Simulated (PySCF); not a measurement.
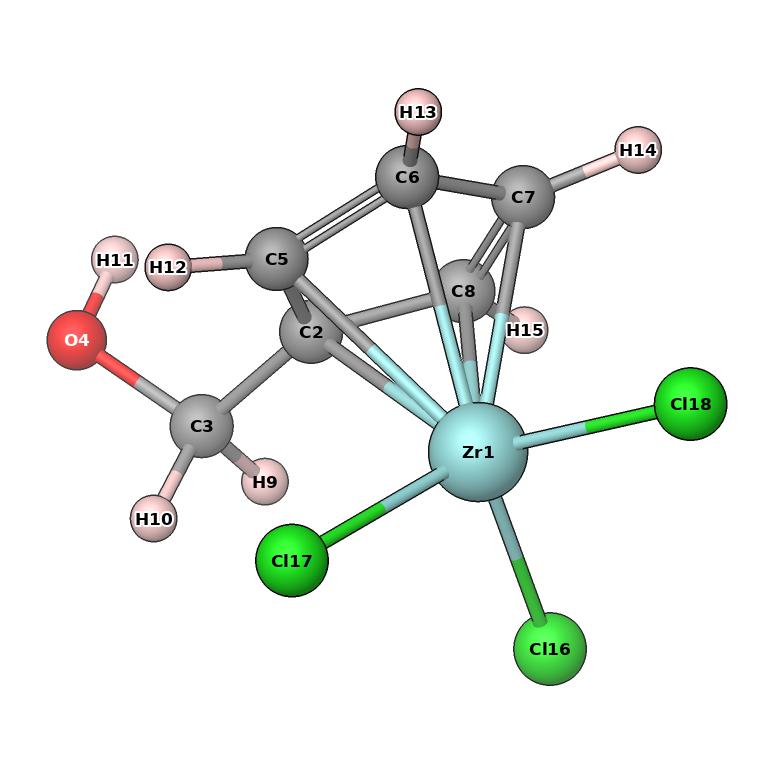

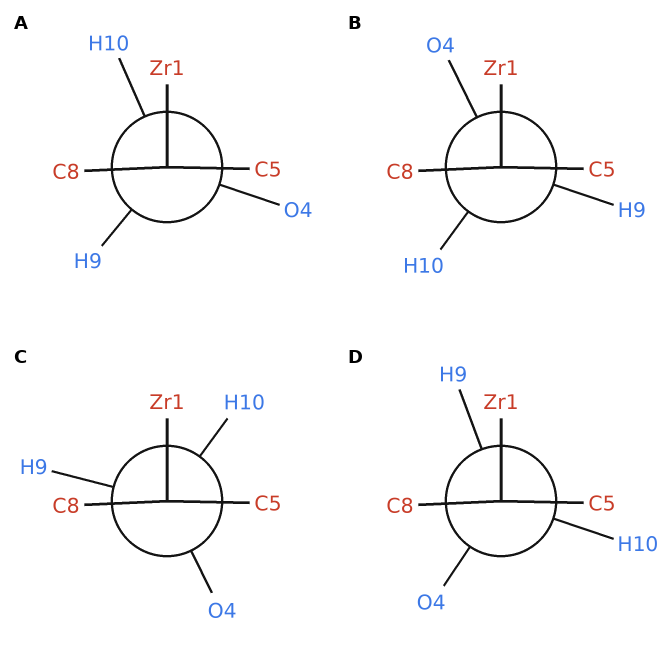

Atoms fade into the background with distance from the viewer. Bonds that would overlap in a projection are set slightly apart. The species is neutral and a spin singlet. The geometry was computed by an optimisation with PBE0-D3(BJ)/def2-SVP. No frequency run is at hand to confirm it as a minimum.

Question: Which Newman projection shows the view along C2–C3, with C2 in front?

Answer: C. The torsion angle Zr1–C2–C3–O4 is 154°, antiperiplanar (anti).

Timing: the PBE0-D3(BJ)/def2-SVP geometry optimisation behind this (18 atoms in its input) took 18 min (wall time) on one thread of Intel Xeon at 2.5 GHz, with a peak memory of 1.3 GiB. The host was shared, so the time is rough.
